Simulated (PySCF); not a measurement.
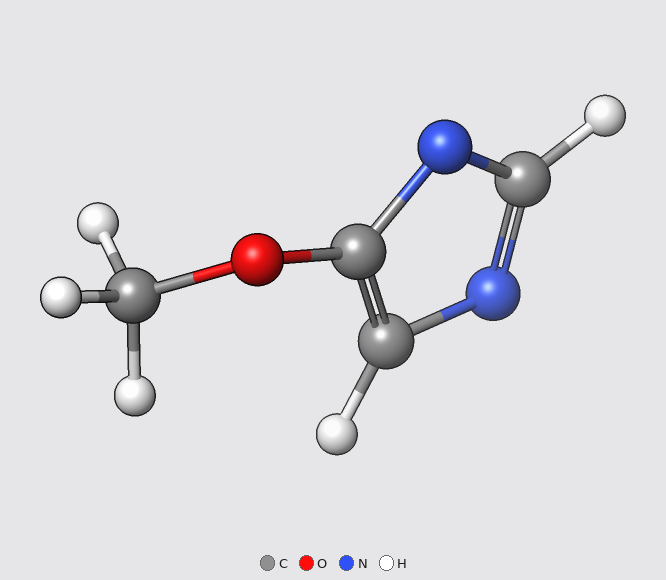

Double and triple bonds are drawn as two and three sticks.

Charge −1, singlet. Geometry: an image of a reaction path computed with GFN2-xTB, not a minimum.

Describe the molecule.

It has 12 atoms: 4 carbon, 5 hydrogen, 2 nitrogen and 1 oxygen (C4H5N2O(-)). Its SMILES string is `COc1cnc[n-]1`. Independent rings (smallest set): 1 of 5 members, 1 of them aromatic. Among its groups: ether. Coordination: 1 C tetrahedral; 1 O bent; 3 C trigonal planar; 2 N bent.

Run time: the PBE0/pcSseg-1 NMR shielding run behind this (12 atoms in its input) took 11 s of wall time on one thread of Arm Neoverse V2, with a peak memory of 0.77 GiB. The host was shared with other jobs.
